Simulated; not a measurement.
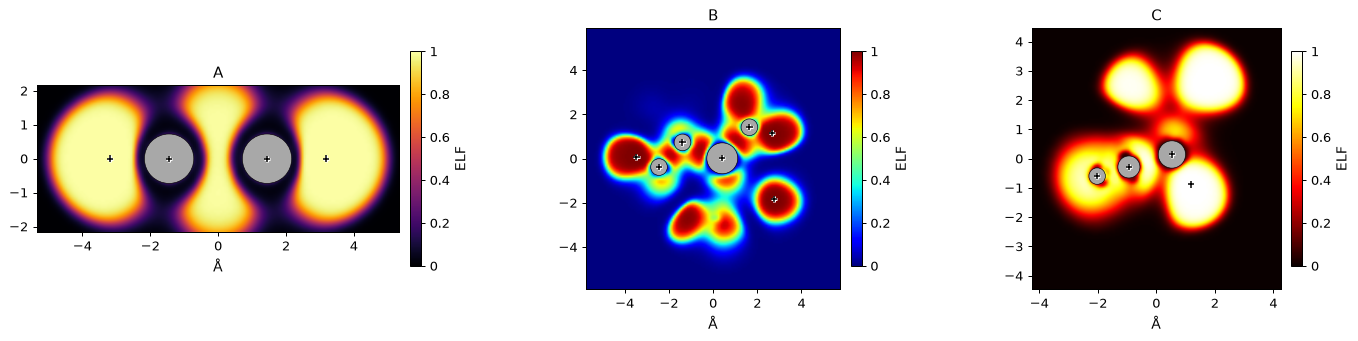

The ELF of 3 systems, each on a plane through atoms (crosses mark nuclei in the plane; grey discs cover the cores).

These are results of RKS PBE0-D4/def2-TZVP, not measurements.

System 1: HMg···HMg, a plane that holds the molecular axis. Geometry: PBE-D4/def2-TZVP.

| atom | x (Å) | y (Å) | z (Å) |
| --- | --- | --- | --- |
| Mg | -1.4288 | 0.1964 | 0.0335 |
| Mg | 1.4285 | -0.1984 | -0.0364 |
| H | -3.1459 | 0.4357 | 0.0785 |
| H | 3.1462 | -0.4337 | -0.0755 |

System 2: CH$_{7}$B$_{3}$O, the plane of atoms C5, B4 and H7. Geometry: PBE0-D4/def2-SVP.

```tsv
atom	x (Å)	y (Å)	z (Å)
B	-0.6484	-0.6791	0.7176
B	-0.6409	0.9829	0.1325
H	-1.0023	0.4619	1.2977
B	0.3088	-0.2840	-0.8006
C	1.7767	-0.1399	-0.3931
O	2.8584	-0.0311	-0.0899
H	0.1479	-1.4508	-1.1052
H	-1.6430	-1.3228	0.4932
H	0.1538	-1.1276	1.5092
H	-1.6301	1.3519	-0.4496
H	0.1672	1.8222	0.4706
H	0.1518	0.4164	-1.7824
```

System 3: C$_{10}$H$_{24}$Si, the plane of atoms C15, C17 and H24. Geometry: PBE-D4/def2-SVP.

```tsv
atom	x (Å)	y (Å)	z (Å)
Si	-0.5609	0.0432	-0.3968
C	-0.6651	-0.0171	1.5456
C	0.2240	-1.1303	2.1290
C	-2.1324	-0.3085	1.9252
C	-0.2615	1.3383	2.1582
H	0.0701	-1.2121	3.2289
H	-0.0068	-2.1247	1.6926
H	1.3030	-0.9331	1.9665
H	-2.4631	-1.3093	1.5810
H	-2.8345	0.4417	1.5045
H	-2.2536	-0.2837	3.0317
H	-0.9088	2.1649	1.8001
H	0.7875	1.6115	1.9294
H	-0.3586	1.3033	3.2670
C	1.2353	-0.0269	-1.1423
C	1.8057	-1.4565	-1.0643
C	2.1876	0.9468	-0.4245
C	1.1401	0.3817	-2.6274
H	2.8184	-1.4922	-1.5262
H	1.9083	-1.8158	-0.0213
H	1.1728	-2.1864	-1.6094
H	2.3684	0.6551	0.6299
H	1.8029	1.9882	-0.4253
H	3.1787	0.9638	-0.9321
H	0.8091	1.4326	-2.7523
H	0.4393	-0.2627	-3.1987
H	2.1372	0.2901	-3.1143
C	-1.3966	1.6488	-0.9762
H	-1.5920	1.6228	-2.0674
H	-0.7741	2.5426	-0.7663
H	-2.3722	1.7935	-0.4681
C	-1.5436	-1.4221	-1.1035
H	-2.6297	-1.2971	-0.9187
H	-1.2340	-2.3879	-0.6540
H	-1.4011	-1.5025	-2.2008
```

Match each panel to its system.

Panel A is system 1, HMg···HMg: the plane holds Mg and H. Mg1···Mg2 (2.89 Å): the ELF peaks at about 1 between the atoms. Panel B is system 3, C$_{10}$H$_{24}$Si: the plane holds Si, H and C. C–C (1.54 Å): the ELF peaks at about 0.95 between the atoms; localised, covalent bonding. Panel C is system 2, CH$_{7}$B$_{3}$O: the plane holds B, C, O and H. C–O (1.13 Å): the ELF peaks at about 0.85 between the atoms; a multiple bond.

Cost: 3 timed runs behind this (PBE0-D4/def2-TZVP single point; inputs of 4 to 35 atoms) took 0.6 to 30 s of wall time each, on 4 threads of Arm Neoverse V1 or Arm Neoverse V2. Launch command of the longest: `dft run in.yaml --threads 4 --pin off --events-out ev --progress --plain --max-ram 6963MiB`. The hosts were shared, and the program was a development build.
